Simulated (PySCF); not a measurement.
**C₂H₇NOSi (SMILES CNC(=O)[SiH3]): density, localisation and related maps**

The calculation's input:

```
{"job": {"kind": "nmr", "xc": "PBE0", "basis": "pcSseg-1", "pop": false}, "charge": 0, "multiplicity": 1}
C     -1.770654    -0.273330    -0.515940
N     -0.653677    -0.552474     0.393954
C      0.245906     0.577028     0.543960
O     -0.110038     1.658178     0.941353
Si     2.040352     0.106398     0.012031
H     -2.371406     0.608981    -0.227208
H     -2.427440    -1.154183    -0.562345
H     -1.377119    -0.100120    -1.530231
H     -1.020185    -0.770857     1.324689
H      1.981807    -0.363701    -1.400374
H      2.957909     1.272215     0.134452
H      2.504544    -1.008134     0.885660
```

Command:

```sh
OMP_NUM_THREADS=1 python ens_run.py task.json out
```

Geometry: B3LYP-D3(BJ)/def2-SVP.

Level of theory: PBE0/pcSseg-1, SCF density, gas phase, non-relativistic in PySCF.

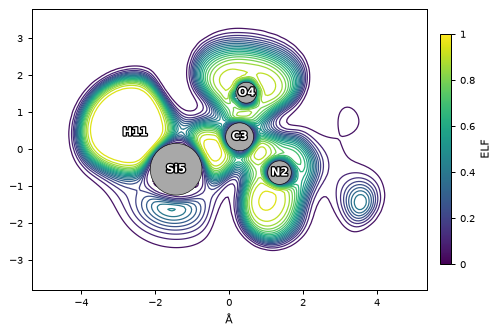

Figure 1. ELF on the plane of atoms N2, C3 and O4. Grey discs cover the atomic cores.

Question: Interpret the plot.

Answer:
- The plane passes through N, C, O, Si and H nuclei.
- C–O (1.21 Å): the ELF peaks at about 0.85 between the atoms: a multiple bond.
- C–N (1.45 Å): the ELF peaks at about 0.95 between the atoms: a covalent bond.
- C–Si (1.93 Å): the ELF peaks at about 1 between the atoms; a covalent bond.
- Si–H (1.49 Å): the ELF climbs to about 1 towards the hydrogen, as it does in any bond to H.
- The ELF also peaks beside N2 and O4, away from the bonds: lone-pair regions.

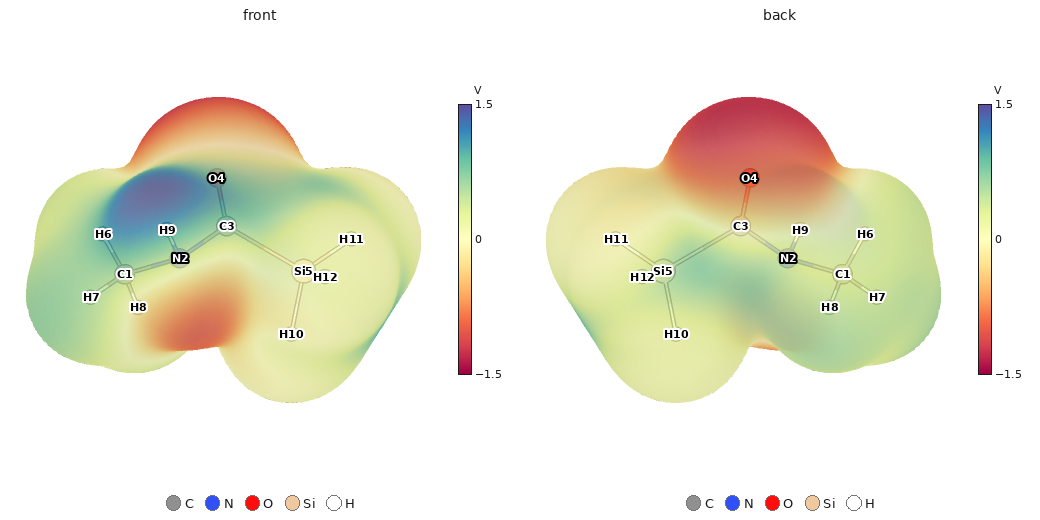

Figure 2. The electrostatic potential painted on the density surface at 0.001 e/bohr³, seen from the front and from behind; the colour scale runs from red (negative) to blue (positive).

Question: Where is the surface potential most negative and most positive?

Answer: The most negative region (about −1.3 V) lies over O4, the most positive (about +1.4 V) over H9. O4 is a likely acceptor of a hydrogen bond.

Question: What dipole moment does the calculation give?

Answer: Its dipole moment is 1.61 D.

The PBE0/pcSseg-1 NMR shielding run behind this (12 atoms in its input) needed 11 s of wall time on one thread of Intel Xeon Platinum 8488C, with a peak memory of 0.65 GiB. The host was shared with other jobs, which can slow a run.
